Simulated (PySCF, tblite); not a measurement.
# C₆H₁₂GeOSi: geometry, infrared bands and NMR shifts

Wanted: the infrared bands and NMR shifts of C₆H₁₂GeOSi (`C=CO/C=C/C(=C)[SiH2][GeH3]`), by calculation.

The runs use tblite 0.8.0 and PySCF 2.14.0, with density-fitted response routines of our own; the level of theory stands in each step. All values are computed, except where a source is named. Atoms count from 0, in the outputs and in this text.

### Step 1. The molecule as given

21 atoms, charge 0, multiplicity 1; geometry from: force field or distance geometry start.

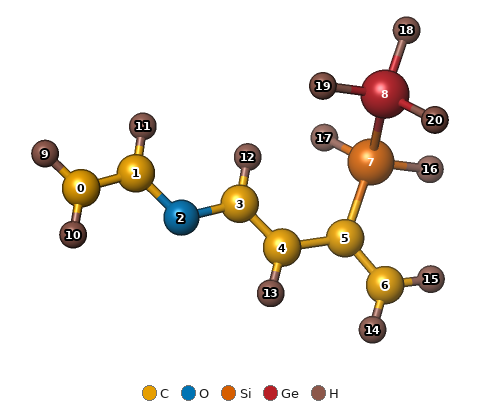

As it starts; carbon amber, oxygen blue, silicon orange, germanium red, hydrogen brown, atoms numbered; sticks join atoms by distance.

### Step 2. Optimising the geometry with GFN2-xTB

Job settings and geometry (Å):

```
{"job": {"kind": "relax", "xc": "GFN2-xTB", "basis": "xTB"}, "charge": 0, "multiplicity": 1}
C      3.368000    -1.515400     2.562400
C      2.223200    -0.955700     2.135900
O      1.738600    -1.269800     0.883700
C      0.543100    -0.699300     0.396800
C      0.108500    -1.027800    -0.808200
C     -1.138900    -0.488800    -1.425600
C     -1.465700    -0.854200    -2.665000
Si    -2.230100     0.734000    -0.542700
Ge    -1.162100     2.773700    -0.432300
H      3.745700    -1.278700     3.549300
H      3.898600    -2.203400     1.926800
H      1.695000    -0.275500     2.796700
H     -0.012200    -0.018800     1.044600
H      0.711300    -1.721100    -1.398800
H     -0.856300    -1.543600    -3.219800
H     -2.360700    -0.472000    -3.129100
H     -3.502400     0.887800    -1.274100
H     -2.529800     0.242400     0.811300
H     -2.077200     3.797300     0.307400
H      0.172100     2.618800     0.345600
H     -0.877700     3.287100    -1.865300
```

Run with:

```sh
$ OMP_NUM_THREADS=1 python probes_run.py task.json out
```

One launch serves the whole session: the jobs run in the order shown.

Standard output:

```text
step      E/eV     max force
  0    -723.37720    1.797
  1    -723.48438    1.123
  2    -723.54012    0.618
  3    -723.59226    0.579
  4    -723.62648    0.616
  5    -723.65699    0.433
  6    -723.67666    0.303
  7    -723.68759    0.245
  8    -723.69813    0.277
  9    -723.70772    0.313
 10    -723.71421    0.245
 11    -723.71797    0.201
 12    -723.72072    0.176
 13    -723.72339    0.120
 14    -723.72532    0.116
 15    -723.72668    0.088
 16    -723.72767    0.080
 17    -723.72843    0.091
 18    -723.72908    0.071
 19    -723.72969    0.064
 20    -723.73025    0.055
 21    -723.73079    0.079
 22    -723.73126    0.076
 23    -723.73167    0.052
 24    -723.73206    0.062
 25    -723.73248    0.059
 26    -723.73293    0.082
 27    -723.73340    0.077
 28    -723.73389    0.056
 29    -723.73439    0.059
 30    -723.73488    0.063
 31    -723.73534    0.059
 32    -723.73578    0.055
 33    -723.73624    0.062
 34    -723.73672    0.068
 35    -723.73721    0.061
 36    -723.73774    0.052
 37    -723.73831    0.063
 38    -723.73895    0.058
 39    -723.73959    0.074
 40    -723.74012    0.061
 41    -723.74049    0.049
 42    -723.74078    0.041
 43    -723.74106    0.039
 44    -723.74131    0.038
 45    -723.74153    0.033
 46    -723.74171    0.030
 47    -723.74189    0.026
 48    -723.74206    0.031
 49    -723.74219    0.027
 50    -723.74228    0.019
 51    -723.74234    0.019
 52    -723.74242    0.021
 53    -723.74254    0.023
 54    -723.74267    0.026
 55    -723.74279    0.024
 56    -723.74287    0.024
 57    -723.74295    0.022
 58    -723.74306    0.028
 59    -723.74321    0.033
 60    -723.74337    0.028
 61    -723.74347    0.020
 62    -723.74353    0.021
 63    -723.74360    0.020
 64    -723.74369    0.022
 65    -723.74382    0.037
 66    -723.74399    0.047
 67    -723.74421    0.048
 68    -723.74449    0.041
 69    -723.74481    0.039
 70    -723.74508    0.032
 71    -723.74525    0.035
 72    -723.74536    0.031
 73    -723.74547    0.027
 74    -723.74561    0.029
 75    -723.74574    0.023
 76    -723.74583    0.022
 77    -723.74590    0.024
 78    -723.74597    0.026
 79    -723.74606    0.022
 80    -723.74616    0.024
 81    -723.74625    0.030
 82    -723.74636    0.030
 83    -723.74654    0.034
 84    -723.74678    0.033
 85    -723.74698    0.029
 86    -723.74709    0.030
 87    -723.74715    0.024
 88    -723.74721    0.021
 89    -723.74729    0.022
 90    -723.74739    0.025
 91    -723.74748    0.032
 92    -723.74757    0.031
 93    -723.74768    0.023
 94    -723.74780    0.021
 95    -723.74788    0.014
 96    -723.74792    0.012
 97    -723.74795    0.011
 98    -723.74800    0.017
 99    -723.74808    0.021
100    -723.74820    0.026
101    -723.74830    0.021
102    -723.74837    0.019
103    -723.74842    0.015
104    -723.74849    0.021
105    -723.74856    0.024
106    -723.74862    0.021
107    -723.74865    0.020
108    -723.74868    0.016
109    -723.74871    0.015
110    -723.74873    0.010
111    -723.74874    0.009
```

Along the way: (not every step is listed)

```
step  energy from step 0 (eV)  largest force (eV/Å)
   0                   0.0000                1.7966
   1                  -0.1072                1.1234
   2                  -0.1629                0.6176
   3                  -0.2151                0.5789
   4                  -0.2493                0.6158
   5                  -0.2798                0.4331
   6                  -0.2995                0.3028
   7                  -0.3104                0.2454
   8                  -0.3209                0.2774
  17                  -0.3512                0.0912
  26                  -0.3557                0.0819
  35                  -0.3600                0.0609
  44                  -0.3641                0.0384
  53                  -0.3653                0.0230
  62                  -0.3663                0.0206
  71                  -0.3681                0.0351
  80                  -0.3690                0.0242
  89                  -0.3701                0.0221
  98                  -0.3708                0.0168
 106                  -0.3714                0.0207
 107                  -0.3714                0.0205
 108                  -0.3715                0.0157
 109                  -0.3715                0.0146
 110                  -0.3715                0.0105
 111                  -0.3715                0.0095
```

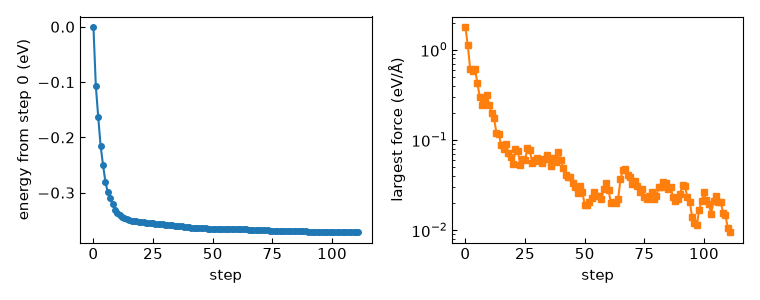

Energy and force, step by step.

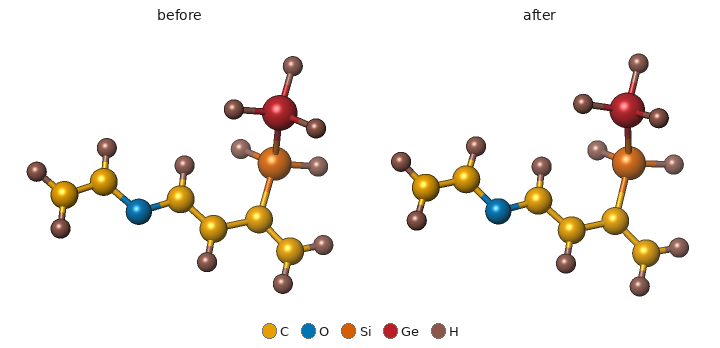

Before and after, at one scale.

Distances of close pairs at the start and the end, largest changes first:

```
   bond  before (Å)  after (Å)  change (Å)
  O2–C3       1.411      1.352      -0.059
Ge8–H18       1.560      1.502      -0.057
Ge8–H20       1.549      1.500      -0.049
Ge8–H19       1.552      1.504      -0.048
  C4–C5       1.493      1.446      -0.046
Si7–Ge8       2.305      2.343      +0.038
 C5–Si7       1.862      1.892      +0.030
  C1–O2       1.379      1.356      -0.023
```

The final coordinates are the input of the step that follows.

### Step 3. Harmonic vibrations with GFN2-xTB

Job settings and geometry (Å):

```
{"job": {"kind": "ir", "xc": "GFN2-xTB", "basis": "xTB"}, "charge": 0, "multiplicity": 1}
C      3.245901    -1.328110     2.550539
C      2.144295    -0.843977     1.999220
O      1.714017    -1.252284     0.780354
C      0.555053    -0.747358     0.301195
C      0.088878    -1.081949    -0.904462
C     -1.144523    -0.582826    -1.471145
C     -1.529213    -0.993770    -2.684090
Si    -2.189314     0.678644    -0.524969
Ge    -1.019450     2.686760    -0.230657
H      3.570381    -0.987470     3.514369
H      3.840059    -2.070755     2.050175
H      1.530695    -0.093456     2.490992
H      0.024397    -0.062664     0.958438
H      0.665584    -1.775923    -1.501987
H     -0.947836    -1.697154    -3.261248
H     -2.439230    -0.644367    -3.140153
H     -3.415595     0.926188    -1.290562
H     -2.587506     0.134629     0.782399
H     -1.790469     3.753021     0.494244
H      0.252303     2.614165     0.568920
H     -0.577347     3.385600    -1.482042
```

Standard output:

```text
mode    cm-1     km/mol
  1     -57.3      0.01
  2      33.1      0.18
  3      60.0      2.88
  4      69.3      0.28
  5      83.6      0.25
  6     103.8      0.43
  7     168.6      0.18
  8     200.3      3.12
  9     221.4      1.52
 10     297.9     11.13
 11     342.7     47.99
 12     356.5     14.57
 13     373.9     27.78
 14     385.5      1.11
 15     435.0      0.27
 16     458.4      3.09
 17     483.0      6.52
 18     560.5      1.08
 19     599.1     36.05
 20     650.7    180.82
 21     663.9      3.32
 22     669.5      0.06
 23     695.7    471.32
 24     767.4     46.58
 25     785.7    348.99
 26     827.6     20.32
 27     844.6    224.78
 28     884.3     20.34
 29     895.4    126.31
 30     898.0    114.59
 31     929.3      4.87
 32     974.0     40.33
 33     977.6      4.02
 34     994.2     15.34
 35    1140.7     38.51
 36    1200.9    508.64
 37    1238.7      5.85
 38    1267.5     60.92
 39    1280.1      3.00
 40    1318.2      6.49
 41    1374.5     40.85
 42    1416.8      5.60
 43    1618.8     14.30
 44    1664.4    279.84
 45    1692.4    149.99
 46    1919.9    236.48
 47    2004.0    525.32
 48    2022.3    459.89
 49    2179.5    333.68
 50    2217.7    297.86
 51    2986.9     62.94
 52    2999.4     42.48
 53    3061.8     34.42
 54    3073.0     50.22
 55    3120.2     32.57
 56    3135.6      3.72
 57    3176.8     18.91
```

Which atoms move in the most intense modes:

```
cm⁻¹  km/mol                         atoms
 696   471.3  Si7 23 %, H16 20 %, H17 17 %
 786   349.0            H17 38 %, H16 33 %
1201   508.6     O2 42 %, C3 21 %, C1 10 %
1664   279.8              C3 47 %, C4 45 %
2004   525.3            H19 50 %, H18 42 %
2022   459.9            H20 69 %, H18 26 %
2180   333.7                      H17 96 %
2218   297.9                      H16 96 %
```

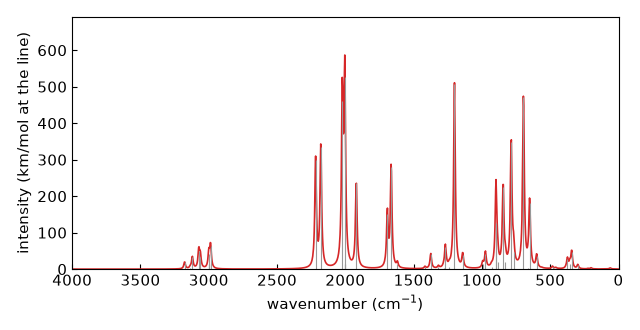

The infrared spectrum from these modes, unscaled. Lines are broadened to a width of 14 cm⁻¹ (Lorentzian).

### Step 4. Shielding tensors: PBE0/pcSseg-1

The job, as its differences from that of step 3:

```diff
@@ -1,2 +1,2 @@
-{"job": {"kind": "ir", "xc": "GFN2-xTB", "basis": "xTB"}, "charge": 0, "multiplicity": 1}
+{"job": {"kind": "nmr", "xc": "PBE0", "basis": "pcSseg-1"}, "charge": 0, "multiplicity": 1}
 C      3.245901    -1.328110     2.550539
```

With the program's defaults for keys left out, this is: GIAO PBE0/pcSseg-1 NMR shielding, non-relativistic, gas phase.

Standard output:

```text
coarse grid: 79752 points
cycle   1  E = -2676.3708180031  dE =  4.745e-01  |g| = 9.898e-01  |ddm| = 4.347e+00
cycle   2  E = -2676.3003258581  dE =  7.049e-02  |g| = 1.084e+00  |ddm| = 1.283e+00
cycle   3  E = -2676.4653372949  dE = -1.650e-01  |g| = 1.965e-01  |ddm| = 9.082e-01
cycle   4  E = -2676.4740189546  dE = -8.682e-03  |g| = 9.177e-02  |ddm| = 2.654e-01
cycle   5  E = -2676.4759210356  dE = -1.902e-03  |g| = 2.527e-02  |ddm| = 9.250e-02
cycle   6  E = -2676.4760366114  dE = -1.156e-04  |g| = 5.332e-03  |ddm| = 1.766e-02
cycle   7  E = -2676.4760409104  dE = -4.299e-06  |g| = 1.463e-03  |ddm| = 5.152e-03
final grid: 167888 points
cycle   8  E = -2676.4760207423  dE =  3.237e-07  |g| = 2.029e-03  |ddm| = 3.757e-03
cycle   9  E = -2676.4760194042  dE =  1.338e-06  |g| = 3.191e-03  |ddm| = 3.903e-03
cycle  10  E = -2676.4760215922  dE = -2.188e-06  |g| = 3.350e-04  |ddm| = 2.547e-03
cycle  11  E = -2676.4760216177  dE = -2.547e-08  |g| = 4.544e-05  |ddm| = 3.260e-04
cycle  12  E = -2676.4760216181  dE = -3.997e-10  |g| = 1.246e-05  |ddm| = 4.287e-05
converged SCF energy = -2676.4760216181

GIAO shielding tensors (ppm)
atom      isotropic    diamagn.    paramagn.     s11        s22        s33       span
  0 C       88.799     254.061    -165.262    -13.113    113.507    166.004    179.117
  1 C       29.490     254.220    -224.731    -72.724     72.258     88.935    161.658
  2 O      133.711     396.737    -263.026     53.092     90.758    257.282    204.190
  3 C       29.496     259.615    -230.119    -51.489     56.105     83.871    135.360
  4 C       64.959     254.238    -189.279    -13.443     71.136    137.182    150.625
  5 C       44.277     261.364    -217.087    -63.111     21.057    174.883    237.994
  6 C       51.207     249.742    -198.535    -56.167     64.415    145.374    201.541
  7 Si     421.361     881.163    -459.802    374.629    421.225    468.228     93.599
  8 Ge    1703.842    2758.177   -1054.335   1675.850   1686.248   1749.429     73.578
  9 H       27.190      27.657      -0.467     25.099     26.046     30.425      5.326
 10 H       26.790      30.081      -3.291     24.156     24.993     31.219      7.063
 11 H       25.086      32.554      -7.468     22.558     23.294     29.405      6.847
 12 H       24.973      37.006     -12.033     20.668     23.300     30.950     10.283
 13 H       25.431      34.644      -9.213     23.041     24.728     28.524      5.483
 14 H       25.714      30.554      -4.840     22.633     24.660     29.849      7.215
 15 H       25.987      29.387      -3.399     22.657     24.170     31.134      8.477
 16 H       27.460      29.510      -2.049     23.606     25.923     32.853      9.247
 17 H       27.137      29.324      -2.187     24.430     24.986     31.995      7.565
 18 H       28.607      29.487      -0.881     22.212     22.397     41.211     18.999
 19 H       28.482      31.413      -2.931     21.140     24.314     39.992     18.852
 20 H       28.596      30.064      -1.469     22.192     22.903     40.691     18.499
```

Wall time 2.4 min (1 thread of Arm Neoverse N1, shared host); peak memory 1.1 GiB.

Shifts follow as δ = σ(reference) − σ, with reference shieldings (ppm) from runs at the same level and on the same kind of geometry: ¹H TMS 31.72, ¹³C TMS 186.9, ²⁹Si TMS 349.2, ¹⁷O H2O 336.1, ⁷³Ge GeMe4 1331. The references are single molecules in the gas phase, so shifts against H2O, NH3, PH3, H3PO4 or CFCl3 are not on the usual liquid scales and can be off by tens of ppm. Atoms listed in one row are averaged.

```
        atoms                                                  environment  σ (ppm)  δ (ppm)
           C1                                 alkene carbon bearing oxygen     29.5    157.4
           C3                                 alkene carbon bearing oxygen     29.5    157.4
           C5                              fully substituted alkene carbon     44.3    142.6
           C6                                         terminal =CH2 carbon     51.2    135.7
           C4                β carbon of an enol-ether or enamine type C=C     65.0    122.0
           C0                β carbon of an enol-ether or enamine type C=C     88.8     98.1
          H12                  hydrogen on an alkene carbon bearing oxygen    24.97     6.74
          H11                  hydrogen on an alkene carbon bearing oxygen    25.09     6.63
          H13  hydrogen on a β carbon of an enol-ether or enamine type C=C    25.43     6.29
          H14                           hydrogen on a terminal =CH2 carbon    25.71     6.00
          H15                           hydrogen on a terminal =CH2 carbon    25.99     5.73
          H10  hydrogen on a β carbon of an enol-ether or enamine type C=C    26.79     4.93
           H9  hydrogen on a β carbon of an enol-ether or enamine type C=C    27.19     4.53
     H16, H17                        hydrogen on a silicon bonded to C, Ge    27.30     4.42
H18, H19, H20                         hydrogen on a germanium bonded to Si    28.56     3.16
           O2                                                 ether oxygen    133.7    202.4
          Si7                                 silicon bonded to C, Ge, 2 H    421.4    -72.2
          Ge8                                  germanium bonded to Si, 3 H     1704     -373
```

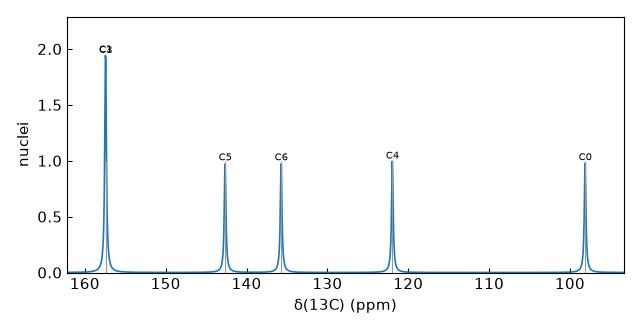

¹³C lines at the computed shifts, without couplings. Lines are broadened to a width of 0.24 ppm (Lorentzian).

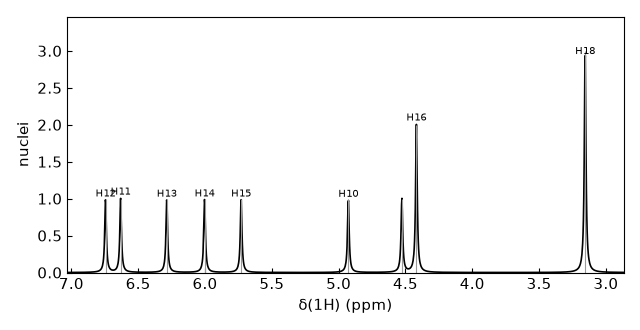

¹H lines at the computed shifts, without couplings. Lines are broadened to a width of 0.01 ppm (Lorentzian).

The run also stored atomic charges by several schemes (e):

```
atoms  Mulliken    IAO  Hirshfeld  ESP fit
   C0     -0.20  -0.38      -0.13    -0.62
   C1      0.04   0.06       0.03     0.13
   O2     -0.40  -0.27      -0.07    -0.17
   C3      0.14   0.06       0.03     0.05
   C4     -0.08  -0.20      -0.08    -0.32
   C5     -0.49  -0.24      -0.09     0.06
   C6     -0.10  -0.31      -0.10    -0.45
  Si7      0.52   0.47       0.25     0.21
  Ge8     -0.18   0.16       0.19     0.09
```

IAO charges:

C0 -0.38; C1 0.06; O2 -0.27; C3 0.06; C4 -0.20; C5 -0.24; C6 -0.31; Si7 0.47; Ge8 0.16; H9 0.17; H10 0.16; H11 0.14; H12 0.13; H13 0.16; H14 0.15; H15 0.15; H16 -0.09; H17 -0.10; H18 -0.07; H19 -0.08; H20 -0.07

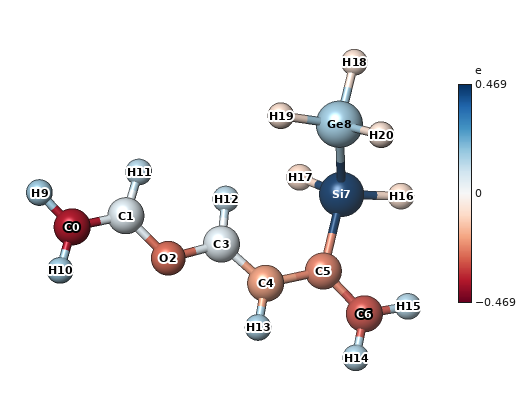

IAO charges, as colours on the atoms.

Mayer bond orders: C0–C1 1.94, C1–O2 0.97, O2–C3 0.96, C3–C4 1.75, C4–C5 1.08, C5–C6 1.89, C5–Si7 0.84, Si7–Ge8 0.89.

Orbitals, density, ELF and potential are computed afterwards from the orbital file.

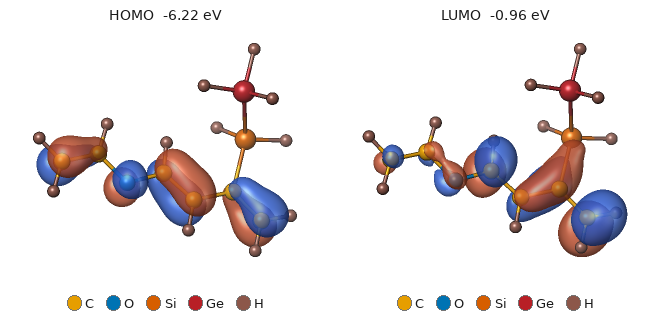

Frontier orbitals at PBE0/pcSseg-1; each surface holds 70 % of the orbital's density, blue and red mark the sign.

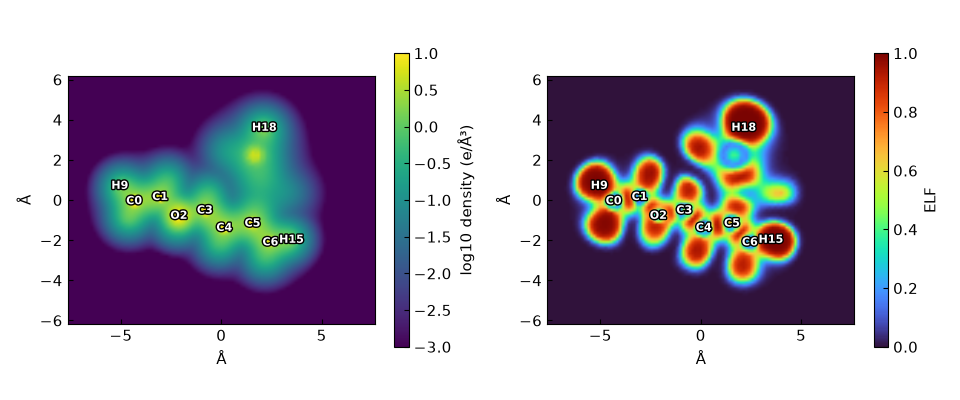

Density (left) and ELF (right) in a plane through or near 10 of the atoms.

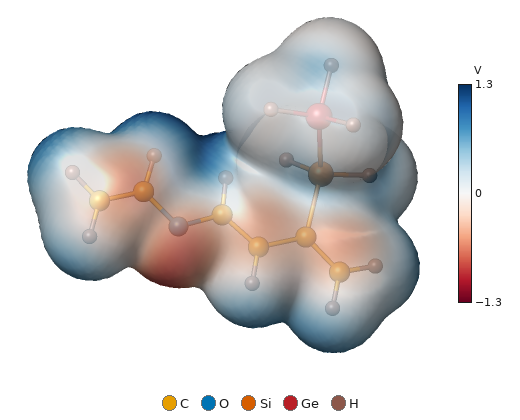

Electrostatic potential on the surface of density 0.002 e/bohr³; red is low, blue high. It runs from -0.79 V near O2 to 1.30 V near H12.

### Step 5. Summary of results

```
                                                              quantity                                                     value
                             strongest single infrared mode (GFN2-xTB)                                     2004 cm⁻¹, 525 km/mol
                                          zero-point energy (GFN2-xTB)                                             92.6 kcal/mol
                                ¹³C shifts against TMS (PBE0/pcSseg-1)               157.4, 157.4, 142.6, 135.7, 122.0, 98.1 ppm
¹H shifts against TMS (PBE0/pcSseg-1, means over atoms taken as alike)  6.74, 6.63, 6.29, 6.00, 5.73, 4.93, 4.53, 4.42, 3.16 ppm
                                ¹⁷O shifts against H2O (PBE0/pcSseg-1)                                                 202.4 ppm
                               ²⁹Si shifts against TMS (PBE0/pcSseg-1)                                                 -72.2 ppm
                             ⁷³Ge shifts against GeMe4 (PBE0/pcSseg-1)                                                  -373 ppm
                                 surface potential, least and greatest                                        -0.79 V and 1.30 V
```

**Reading.** Relaxing lowered the energy by 0.372 eV in 111 steps; the close pair that moved most is O2–C3, from 1.411 to 1.352 Å. The lowest mode is imaginary (57i cm⁻¹), so the xTB geometry is not a minimum. The strongest single mode, at 2004 cm⁻¹, moves mainly H19 and H18. GFN2-xTB is a fitted tight-binding method: band positions and strengths are rough. Its intensities can rank the bands wrongly. At PBE0/pcSseg-1: Shielding is most anisotropic at C5 (span 238 ppm, paramagnetic term -217 ppm). At PBE0/pcSseg-1, counted by nearest atom on the grid, the HOMO lies on C4, C6 about 17 % each; O2 17 %, the LUMO on C6 25 %; C3, C5 about 18 % each. Spin-orbit coupling is left out, which matters for shieldings and couplings at and beside the heavy atoms.
